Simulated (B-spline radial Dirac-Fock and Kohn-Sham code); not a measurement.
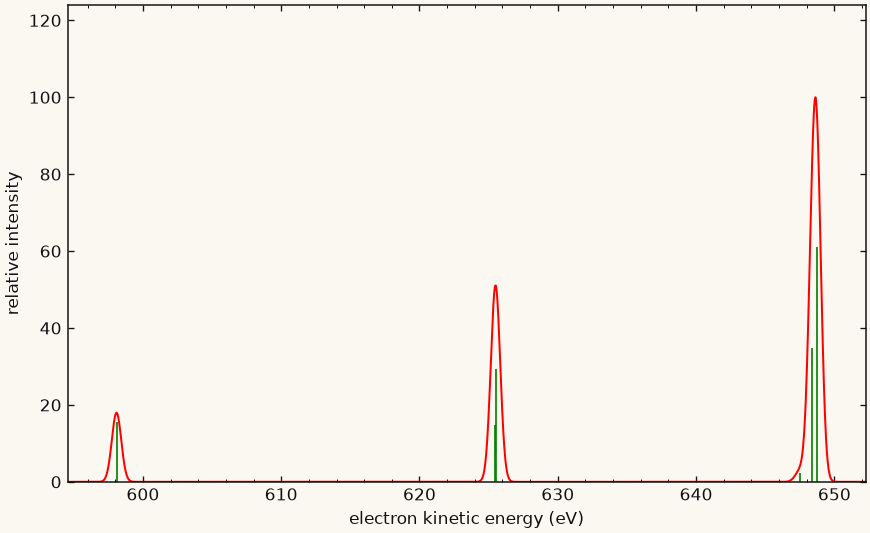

Auger groups that fill a K (1s) hole, broadened by 0.80 eV full width. Kinetic energies count from the vacuum level; very weak lines are left out. The figure is for the ion F⁻ ([Ne]), inside a Watson sphere of charge +1 and radius 1.131 Å that stands in for a crystal. The calculation used independent-particle Coulomb rates on relativistic LDA orbitals, configuration-average energies from Dirac–Fock (a B-spline radial atomic code).

Summarise the result.

The strongest group is K-L2L3 at 648.7 eV (39 % of the non-radiative width), followed by K-L3L3 at 648.4 eV (22 %), K-L1L3 at 625.5 eV (19 %), K-L1L1 at 598.1 eV (9.8 %). The lines shown span 598.1 eV to 648.7 eV.
